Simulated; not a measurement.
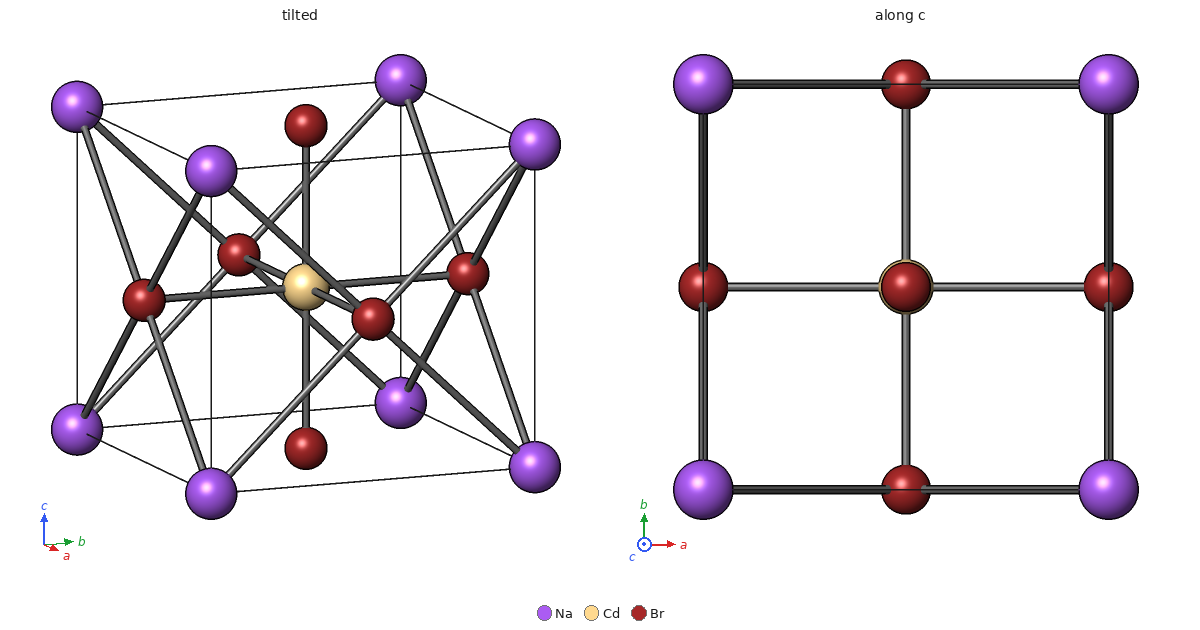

Ball-and-stick representation of a periodic structure, projected slightly off an axis and along the c axis. One conventional unit cell is framed, with atoms on its boundary repeated.

NaCdBr3, space group P4/mmm (No. 123), a = 5.683 Å, b = 5.683 Å, c = 5.341 Å, α = 90.00°, β = 90.00°, γ = 90.00°. The structure was taken from a structure type filled with these elements by a generator (whether the compound takes this form wasn't checked). The cell was then strained or its atoms displaced on purpose. A calculation with the program used it as input.

This one geometry was computed with an electronic-structure code (DFT, plane waves, PAW) at three levels of theory: HSE06, PBE and r2SCAN. It was relaxed with r2SCAN and then strained.

Q: How does the band gap change with the level of theory?

A: PBE: a gap of 0.71 eV, indirect; r2SCAN: a gap of 1.36 eV, indirect; HSE06: a gap of 1.82 eV, indirect.

Q: Collect the results in a table.

A:
| level | cutoff (eV) | k-mesh of the run's cell | gap (eV) | pressure (GPa) |
| --- | --- | --- | --- | --- |
| HSE06 | 420 | 4×4×4 | 1.82 | -1.0 |
| PBE | 420 | 6×6×6 | 0.71 | -0.5 |
| r2SCAN | 500 | 6×6×6 | 1.36 | -1.2 |

Gaps are taken on the k-mesh, the band path or extra points of each run.

Wall times with 5 atoms in the input: PBE single point, 7 s; r2SCAN single point, 18 s; HSE06 single point, 3.7 min. They ran on 2 threads of Arm Neoverse V1. The times give a sense of scale, and aren't a controlled comparison. The hosts were shared with other jobs. The program was a development build.
